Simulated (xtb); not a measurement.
# Run report: Ni₂F₄, geometry relaxation (part 1 of 3)

System: Ni₂F₄ (Ni2(F)4), multiplicity 5.
Method: GFN1-xTB (xtb 6.7.1).

The geometry comes from this level: GFN2-xTB.

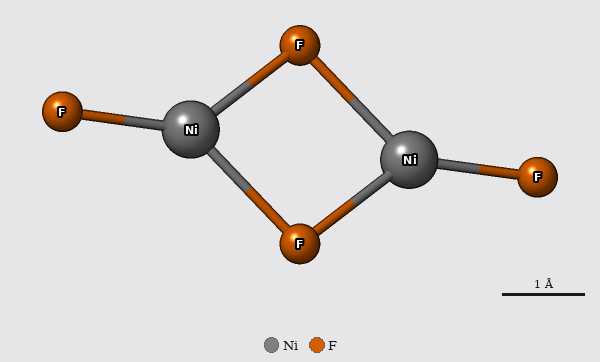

The input geometry (ball-and-stick view, seen at a tilt). Sticks mark near contacts.

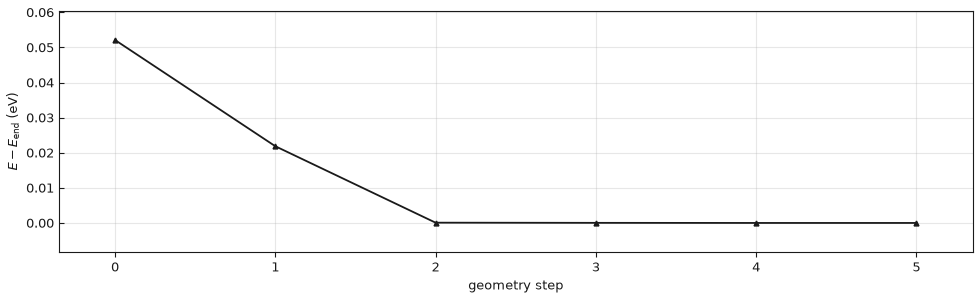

Progress of the relaxation, step by step (steps are counted from 0).

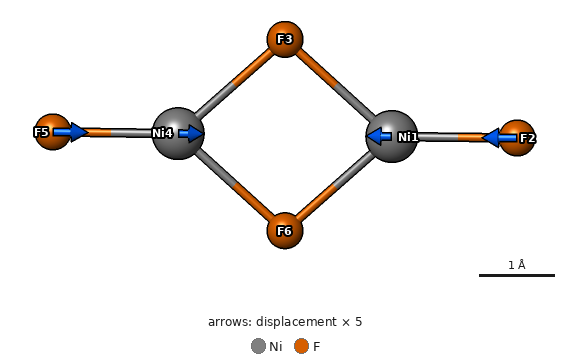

The starting structure with the displacements as blue arrows, magnified 5 times (ball-and-stick view, seen on its broad side). The two geometries are laid on each other by the best rigid fit. The largest moves after the best rigid fit, 0.099 Å, are those of F2 and F5. Largest moves by element: F 0.099 Å, Ni 0.073 Å. Among the contacts that change: Ni1–F3 1.946 → 1.903 Å, F3–Ni4 1.945 → 1.903 Å, Ni1–F2 1.697 → 1.671 Å. Among the angles that change: F3–Ni1–F6 83.9° → 87.5°, Ni1–F3–Ni4 96.1° → 92.4°. The energy falls by 0.052 eV in 5 geometry steps. (Atoms are counted from 1 in the order of the input.)

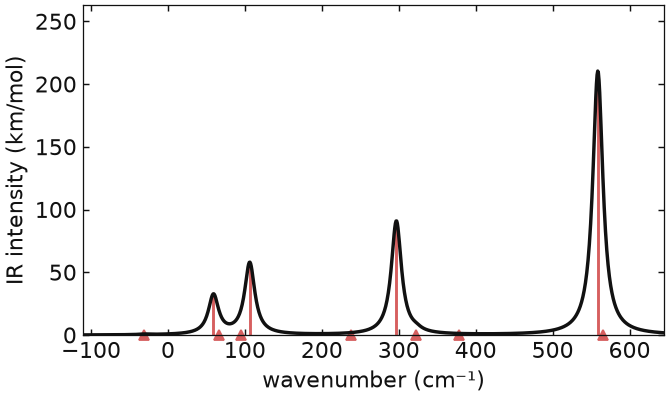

Harmonic infrared spectrum, unscaled: sticks (degenerate modes added up, dark ones marked on the axis) with a Lorentzian envelope of 16 cm⁻¹ full width, scaled to the tallest stick; imaginary modes are drawn at negative wavenumbers. 12 modes from 31i to 565 cm⁻¹, 1 imaginary beyond 8i (31i cm⁻¹): not a clean minimum; so soft a mode can be a shallow saddle, an incomplete relaxation or noise of the force constants. The strongest line is at 559 cm⁻¹ (210 km/mol). All modes, in cm⁻¹ (km/mol): 31i (0.4), 59 (31), 66 (0.0), 94 (0.0), 106 (57), 107 (0.0), 238 (0.0), 297 (91), 323 (1.7), 378 (0.0), 559 (210), 565 (0.0).

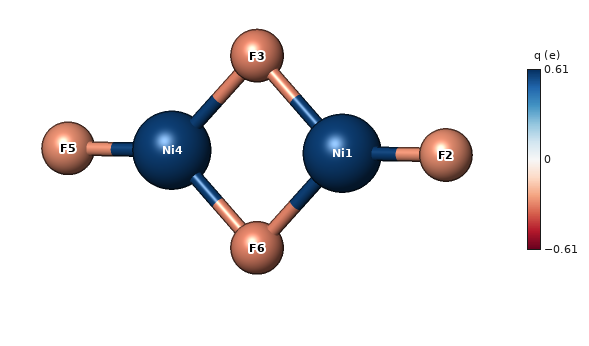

Mulliken charges, as the colour of each atom (ball-and-stick view, seen at a tilt; atoms are numbered from 1 in the order of the input). By element: Ni +0.58 and F −0.30 to −0.28 e.

These pictures come from the run below.

Input file (mol.xyz)
```
6

Ni    -0.86819000    -0.01025000     1.15675000
F     -1.88547000    -0.02641000     2.51516000
F      0.33530000    -1.23320000     0.23951000
Ni     0.86808000     0.01194000    -1.15641000
F      1.88724000     0.02437000    -2.51389000
F     -0.33696000     1.23355000    -0.24112000
```

Launched with:
```bash
xtb mol.xyz --gfn 1 --ohess vtight -c 0 -u 4 -P 1 > run.log
```

Output
```
* xtb version 6.7.1
   ID    Z sym.   atoms
    1   28 Ni     1, 4
    2    9 F      2, 3, 5, 6

           -------------------------------------------------
          |                Calculation Setup                |
           -------------------------------------------------

          program call               : xtb mol.xyz --gfn 1 --ohess vtight -c 0 -u 4 -P 1
          coordinate file            : mol.xyz
          omp threads                :                     1

molecular fragmentation (1/2 indicates fragments):
111112
# atoms in fragment 1/2:     5     1
 fragment masses (1/2) :      174.38       19.00
CMA distance (Bohr)    :   2.726
constraining FC (au)   :  0.0500

           -------------------------------------------------
          |                 G F N 1 - x T B                 |
           -------------------------------------------------

      * Hamiltonian:
        H0-scaling (s, p, d)           1.850000    2.250000    2.000000
        zeta-weighting                 0.000000
      * Dispersion:
        s8                             2.400000
        a1                             0.630000
        a2                             5.000000
        s9                             0.000000
      * Repulsion:
        kExp                           1.500000
        rExp                           1.000000
      * Coulomb:
        alpha                          2.000000
        third order                    atomic
        anisotropic                    false
      * Halogen bond correction:
        rad-scale                      1.300000
        damping                        0.440000

          ...................................................
          :                      SETUP                      :
          :.................................................:
          :  # basis functions                  36          :
          :  # atomic orbitals                  34          :
          :  # shells                           14          :
          :  # electrons                        48          :
          :  # halogen bonds                     0          :
          :  max. iterations                   250          :
          :  Hamiltonian                  GFN1-xTB          :
          :  restarted?                      false          :
          :  GBSA solvation                  false          :
          :  PC potential                    false          :
          :  electronic temp.          300.0000000     K    :
          :  accuracy                    1.0000000          :
          :  -> integral cutoff          0.2500000E+02      :
          :  -> integral neglect         0.1000000E-07      :
          :  -> SCF convergence          0.1000000E-05 Eh   :
          :  -> wf. convergence          0.2000000E-04 e    :
          :  Broyden damping             0.4000000          :
          :  net charge                          0          :
          :  unpaired electrons                  4          :
          ...................................................

 iter      E             dE          RMSdq      gap      omega  full diag
   1    -28.7029298 -0.287029E+02  0.105E+01    6.56       0.0  T
   2    -28.6710396  0.318902E-01  0.710E+00    6.83       1.0  T
   3    -28.6287921  0.422475E-01  0.435E+00    6.55       1.0  T
   4    -27.5411159  0.108768E+01  0.960E+00    6.50       1.0  T
   5    -28.7091716 -0.116806E+01  0.194E+00    6.76       1.0  T
   6    -28.7449762 -0.358046E-01  0.251E-01    6.81       1.0  T
   7    -28.7408837  0.409245E-02  0.651E-01    6.81       1.0  T
   8    -28.7444528 -0.356906E-02  0.344E-01    6.81       1.0  T
   9    -28.7453894 -0.936608E-03  0.870E-02    6.82       1.0  T
  10    -28.7454670 -0.776497E-04  0.163E-02    6.82       2.5  T
  11    -28.7454703 -0.327304E-05  0.325E-03    6.82      12.5  T
  12    -28.7454703 -0.711037E-08  0.303E-03    6.82      13.5  T
  13    -28.7454704 -0.855318E-07  0.766E-04    6.82      53.3  T
  14    -28.7454704 -0.575452E-08  0.231E-04    6.82     176.4  T
  15    -28.7454704 -0.325436E-09  0.612E-05    6.82     667.2  T
  16    -28.7454704 -0.316014E-10  0.362E-06    6.82   11286.5  T

   *** convergence criteria satisfied after 16 iterations ***

         #    Occupation            Energy/Eh            Energy/eV
      -------------------------------------------------------------
         1        2.0000           -0.9090185             -24.7357
       ...           ...                  ...                  ...
        20        2.0000           -0.5214048             -14.1881
        21        1.9894           -0.5151403             -14.0177
        22        1.6797           -0.5115477             -13.9199
        23        1.3280           -0.5101514             -13.8819
        24        1.0029           -0.5052995             -13.7499
        25        1.0000           -0.4988311             -13.5739
        26        1.0000           -0.4957741             -13.4907 (HOMO)
        27                         -0.2451989              -6.6722 (LUMO)
        28                         -0.1967216              -5.3531
        29                         -0.0909310              -2.4744
        30                         -0.0267730              -0.7285
        31                         -0.0227368              -0.6187
       ...                                ...                  ...
        34                          2.0400895              55.5137
      -------------------------------------------------------------
                  HL-Gap            0.2505752 Eh            6.8185 eV
             Fermi-level           -0.4406597 Eh          -11.9910 eV

 SCC (total)                   0 d,  0 h,  0 min,  0.009 sec
 SCC setup                      ...        0 min,  0.000 sec (  1.077%)
 Dispersion                     ...        0 min,  0.000 sec (  0.375%)
 classical contributions        ...        0 min,  0.000 sec (  0.159%)
 integral evaluation            ...        0 min,  0.002 sec ( 21.727%)
 iterations                     ...        0 min,  0.004 sec ( 41.518%)
 molecular gradient             ...        0 min,  0.003 sec ( 33.467%)
 printout                       ...        0 min,  0.000 sec (  1.572%)

         :::::::::::::::::::::::::::::::::::::::::::::::::::::
         ::                     SUMMARY                     ::
         :::::::::::::::::::::::::::::::::::::::::::::::::::::
         :: total energy             -28.744501949361 Eh    ::
         :: gradient norm              0.017576754740 Eh/a0 ::
         :: HOMO-LUMO gap              6.818498352015 eV    ::
         ::.................................................::
         :: SCC energy               -28.745470415293 Eh    ::
         :: -> electrostatic           0.105086077540 Eh    ::
         :: repulsion energy           0.002477634028 Eh    ::
         :: dispersion energy         -0.001509168096 Eh    ::
         :: halogen bond corr.         0.000000000000 Eh    ::
         :: add. restraining           0.000000000000 Eh    ::
         :: total charge               0.000000000000 e     ::
         :::::::::::::::::::::::::::::::::::::::::::::::::::::

      -----------------------------------------------------------
     |                   =====================                   |
     |                        A N C O P T                        |
     |                   =====================                   |
     |               Approximate Normal Coordinate               |
     |                Rational Function Optimizer                |
      -----------------------------------------------------------
      -----------------------------------------------------------
     |                   =====================                   |
     |                        A N C O P T                        |
     |                   =====================                   |
     |               Approximate Normal Coordinate               |
     |                Rational Function Optimizer                |
      -----------------------------------------------------------

          ...................................................
          :                      SETUP                      :
          :.................................................:
          :   optimization level         verytight          :
          :   max. optcycles                   200          :
          :   ANC micro-cycles                  20          :
          :   degrees of freedom                12          :
          :.................................................:
          :   RF solver                   davidson          :
          :   write xtbopt.log                true          :
          :   linear?                        false          :
          :   energy convergence         0.1000000E-06 Eh   :
          :   grad. convergence          0.2000000E-03 Eh/α :
          :   maxmium RF displ.          1.0000000          :
          :   Hlow (freq-cutoff)         0.1000000E-01      :
          :   Hmax (freq-cutoff)         5.0000000          :
          :   S6 in model hess.         20.0000000          :
          ...................................................

generating ANC from exact Hessian ...
Using Lindh-Hessian (1995)
 Shifting diagonal of input Hessian by    1.0159526955429073E-002
 Lowest  eigenvalues of input Hessian
    0.010000    0.000000    0.000000    0.000000    0.000000    0.000000
    0.000000    0.011298    0.012540    0.033369    0.037804    0.084512
    0.313136    0.357530    0.487165    0.499982    1.318460    1.347104
 Highest eigenvalues
    0.313136    0.357530    0.487165    0.499982    1.318460    1.347104

........................................................................
.............................. CYCLE    1 ..............................
........................................................................
```

Time and hardware: the xtb run behind this (6 atoms in its input) took 0.33 s of wall time on one thread of Intel Xeon Platinum 8488C (Sapphire Rapids). The host was shared with other jobs.
